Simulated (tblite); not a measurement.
# C2H4OSi (SMILES C#CO[SiH3]): IPEA1-xTB

Aim: the electronic atomisation energy of C2H4OSi at IPEA1-xTB, from 5 runs. 

Program for the calculation: tblite 0.8.0.

13 further runs of the same task are left out: 13 set aside as unsound or not needed.

### 1 Starting point

C2H4OSi: 8 atoms, total charge 0, spin state singlet. As SMILES, `C#CO[SiH3]`. Geometry: relaxed at GFN2-xTB.

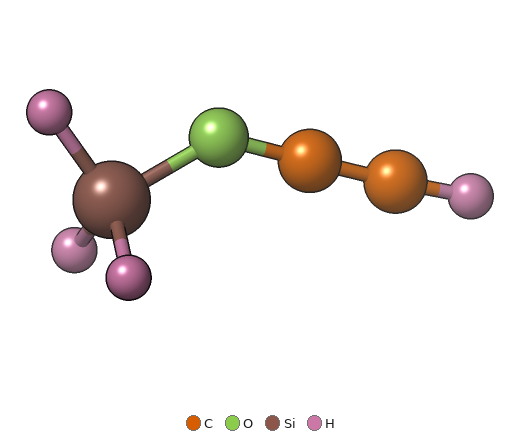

The structure, seen from a chosen angle (carbon orange, oxygen green, silicon brown, hydrogen pink).

### 2 Energy and forces at IPEA1-xTB

Input file run.py:

```python
import json
import numpy as np
from tblite.interface import Calculator

symbols = ["C", "C", "O", "Si", "H", "H", "H", "H"]
numbers = np.array([6, 6, 8, 14, 1, 1, 1, 1])
positions = np.array([  # bohr
    [0.277922, 1.443222, -4.232250],
    [0.323521, 1.284296, -1.975973],
    [0.413226, 1.134951, 0.440930],
    [-0.208248, -1.008774, 2.565379],
    [0.234855, 1.668855, -6.194503],
    [0.440117, 0.454479, 4.799111],
    [1.387834, -3.232282, 2.168328],
    [-2.869209, -1.744727, 2.428978],
])

calculator = Calculator("IPEA1-xTB", numbers, positions, charge=0, uhf=0)
calculator.set("verbosity", 0)
calculator.set("accuracy", 0.1)
calculator.add("spin-polarization", 1.0)
result = calculator.singlepoint()

print(f"Total energy: {result.get('energy') * 27.211386:.8f} eV")
eps = np.atleast_2d(result.get("orbital-energies")) * 27.211386
occ = np.atleast_2d(result.get("orbital-occupations"))
filled = occ.sum(axis=0) if eps.shape[0] == 1 else occ[0]
homo = np.nonzero(filled > 0.5)[0].max()
print(f"HOMO {eps[0, homo]:.4f} eV")
if homo + 1 < eps.shape[1]:
    print(f"LUMO {eps[0, homo + 1]:.4f} eV, gap {eps[0, homo + 1] - eps[0, homo]:.4f} eV")
mu = result.get("dipole") * 2.541746
print(f"|mu|: {np.linalg.norm(mu):.4f} D, components " + " ".join(f"{c:.4f}" for c in mu))
q = result.get("charges")
g = result.get("gradient")
print("atom     charge      dE/dx        dE/dy        dE/dz   (Eh/bohr)")
for i, s in enumerate(symbols):
    print(f"{s:<2}{i + 1:<3} {q[i]:9.4f} {g[i, 0]:12.7f} {g[i, 1]:12.7f} {g[i, 2]:12.7f}")
print(f"gradient norm {np.linalg.norm(g):.6f} Eh/bohr")
out = {k: np.asarray(result.get(k)).tolist() for k in ("energy", "gradient", "charges", "dipole", "orbital-energies", "orbital-occupations")}
out.update(symbols=symbols, positions=(positions * 0.529177210903).tolist())
json.dump(out, open("results.json", "w"))
```

Started as:

```sh
$ python run.py
```

Log:

```text
Total energy: -372.38720009 eV
HOMO -11.6551 eV
LUMO -6.7736 eV, gap 4.8814 eV
|mu|: 0.4273 D, components -0.1459 -0.3376 -0.2176
atom     charge      dE/dx        dE/dy        dE/dz   (Eh/bohr)
C 1     -0.1050    0.0001875    0.0007076   -0.0082725
C 2      0.0748   -0.0048812   -0.0152400    0.0170980
O 3     -0.1683    0.0095897    0.0289155   -0.0125302
Si4      0.2428   -0.0040555   -0.0106879   -0.0004372
H 5      0.0820    0.0001862   -0.0002800    0.0060081
H 6     -0.0372    0.0031062    0.0079203    0.0051671
H 7     -0.0446    0.0080092   -0.0092527   -0.0041595
H 8     -0.0445   -0.0121421   -0.0020829   -0.0028737
gradient norm 0.047914 Eh/bohr
```

Run time: 0.24 s. Hardware: 1 thread of Intel Xeon at 2.70GHz, shared host.

### 3 The C atom: a single-point energy at IPEA1-xTB

Input file job.py:

```python
"""IPEA1-xTB single point with ASE"""
import json
import numpy as np
from ase import Atom, Atoms
from tblite.ase import TBLite
from ase.units import Debye

molecule = Atoms([
    Atom("C", (0.000000, 0.000000, 0.000000)),
])
start = molecule.get_positions()

molecule.calc = TBLite(
    method="IPEA1-xTB",
    charge=0,
    multiplicity=3,
    accuracy=0.1,
    spin_polarization=1.0,
)
print(f"E: {molecule.get_potential_energy():.6f} eV")
print(f"Dipole: {np.linalg.norm(molecule.get_dipole_moment()) / Debye:.4f} D")
for a, q in zip(molecule, molecule.get_charges()):
    print(f"{a.symbol}{a.index + 1} {q:+.4f}")
json.dump(dict(energy=molecule.get_potential_energy(), forces=molecule.get_forces().tolist(), dipole=molecule.get_dipole_moment().tolist(), charges=molecule.get_charges().tolist(),
               symbols=molecule.get_chemical_symbols(), start=start.tolist(), final=molecule.positions.tolist()), open("results.json", "w"))
```

Run the same way, it converges to -1.93940 Eh (log not shown).

### 4 The H atom: a single-point energy at IPEA1-xTB

Input file molecule.xyz:

```xyz
1

H      0.000000     0.000000     0.000000
```

Input file calc.py:

```python
import json
import numpy as np
from tblite.interface import Calculator
from tblite.interface import symbols_to_numbers

symbols = list(map(str, np.loadtxt("molecule.xyz", skiprows=2, usecols=0, dtype=str, ndmin=1)))
numbers = np.array(symbols_to_numbers(symbols))
positions = np.loadtxt("molecule.xyz", skiprows=2, usecols=(1, 2, 3), ndmin=2) / 0.529177210903

calculator = Calculator("IPEA1-xTB", numbers, positions, charge=0, uhf=1)
calculator.set("verbosity", 0)
calculator.set("accuracy", 0.1)
calculator.add("spin-polarization", 1.0)
wfn = calculator.singlepoint()

print(f"total energy: {wfn.get('energy') * 27.211386:.8f} eV")
eps = np.atleast_2d(wfn.get("orbital-energies")) * 27.211386
occ = np.atleast_2d(wfn.get("orbital-occupations"))
filled = occ.sum(axis=0) if eps.shape[0] == 1 else occ[0]
homo = np.nonzero(filled > 0.5)[0].max()
print(f"HOMO {eps[0, homo]:.4f} eV")
if homo + 1 < eps.shape[1]:
    print(f"LUMO {eps[0, homo + 1]:.4f} eV, gap {eps[0, homo + 1] - eps[0, homo]:.4f} eV")
mu = wfn.get("dipole") * 2.541746
print(f"dipole: {np.linalg.norm(mu):.4f} D, components " + " ".join(f"{c:.4f}" for c in mu))
q = wfn.get("charges")
print("Charges:", " ".join(f"{s}{i + 1}={c:+.4f}" for i, (s, c) in enumerate(zip(symbols, q))))
out = {k: np.asarray(wfn.get(k)).tolist() for k in ("energy", "gradient", "charges", "dipole", "orbital-energies", "orbital-occupations")}
out.update(symbols=symbols, positions=(positions * 0.529177210903).tolist())
json.dump(out, open("results.json", "w"))
```

Run the same way, it converges to -0.42249 Eh (log not shown).

### 5 The O atom: a single-point energy at IPEA1-xTB

Input file xtb_job.py:

```python
import json
import numpy as np
from ase import Atoms
from ase.units import Bohr
from tblite.ase import TBLite
from ase.units import Hartree
from ase.units import Debye

molecule = Atoms(["O"], positions=Bohr * np.array([
    [0.000000, 0.000000, 0.000000],
]))
start = molecule.get_positions()

molecule.calc = TBLite(
    method="IPEA1-xTB",
    charge=0,
    multiplicity=3,
    accuracy=0.1,
    spin_polarization=1.0,
    verbosity=0,
)
print(f"Energy: {molecule.get_potential_energy() / Hartree:.6f} Eh")
print(f"Dipole: {np.linalg.norm(molecule.get_dipole_moment()) / Debye:.4f} D")
print("Charges:", np.round(molecule.get_charges(), 4))
json.dump(dict(energy=molecule.get_potential_energy(), forces=molecule.get_forces().tolist(), dipole=molecule.get_dipole_moment().tolist(), charges=molecule.get_charges().tolist(),
               symbols=molecule.get_chemical_symbols(), start=start.tolist(), final=molecule.positions.tolist()), open("results.json", "w"))
```

Run the same way, it converges to -4.37365 Eh (log not shown).

### 6 The Si atom: a single-point energy at IPEA1-xTB

Input file run.py:

```python
import json
import numpy as np
from ase import Atoms
from tblite.ase import TBLite
from ase.units import kcal, mol as mol_
from ase.units import Debye

molecule = Atoms(
    symbols=["Si"],
    positions=[
        [0.000000, 0.000000, 0.000000],
    ],
)
start = molecule.get_positions()

molecule.calc = TBLite(
    method="IPEA1-xTB",
    multiplicity=3,
    accuracy=0.1,
    spin_polarization=1.0,
    verbosity=0,
)
print(f"Energy: {molecule.get_potential_energy() / (kcal / mol_):.6f} kcal/mol")
print(f"Dipole: {np.linalg.norm(molecule.get_dipole_moment()) / Debye:.4f} D")
for a, q in zip(molecule, molecule.get_charges()):
    print(f"{a.symbol}{a.index + 1} {q:+.4f}")
json.dump(dict(energy=molecule.get_potential_energy(), forces=molecule.get_forces().tolist(), dipole=molecule.get_dipole_moment().tolist(), charges=molecule.get_charges().tolist(),
               symbols=molecule.get_chemical_symbols(), start=start.tolist(), final=molecule.positions.tolist()), open("results.json", "w"))
```

Started as:

```sh
$ python run.py
```

Log:

```text
Energy: -1036.770517 kcal/mol
Dipole: 0.0000 D
Si1 -0.0000
```

It took 0.25 s on 1 thread of Intel Xeon at 2.70GHz, shared host.

### 7 Summary of results

Level: IPEA1-xTB.

```
                                     quantity         value
                       molecule: total energy  -13.68498 Eh
                      molecule: dipole moment        0.43 D
                        molecule: HOMO energy     -11.66 eV
                        molecule: LUMO energy      -6.77 eV
                      molecule: HOMO–LUMO gap       4.88 eV
           molecule: largest force on an atom    1.694 eV/Å
                         C atom: total energy   -1.93940 Eh
                        C atom: dipole moment        0.00 D
             C atom: largest force on an atom    0.000 eV/Å
                         H atom: total energy   -0.42249 Eh
                        H atom: dipole moment        0.00 D
H atom: HOMO energy (as the program lists it)     -12.47 eV
             H atom: largest force on an atom    0.000 eV/Å
                         O atom: total energy   -4.37365 Eh
                        O atom: dipole moment        0.00 D
             O atom: largest force on an atom    0.000 eV/Å
                        Si atom: total energy   -1.65220 Eh
                       Si atom: dipole moment        0.00 D
            Si atom: largest force on an atom    0.000 eV/Å
                electronic atomisation energy     56.882 eV
```

**Reading.** Taking the molecule apart into free atoms costs 56.88 eV (1312 kcal/mol), before zero-point energy and without spin-orbit coupling. The largest force (molecule) is 1.69 eV/Å: the shape isn't a stationary point for this species at this level. Tight-binding and semi-empirical models aren't fitted to free atoms, so this value can be far from the true one.
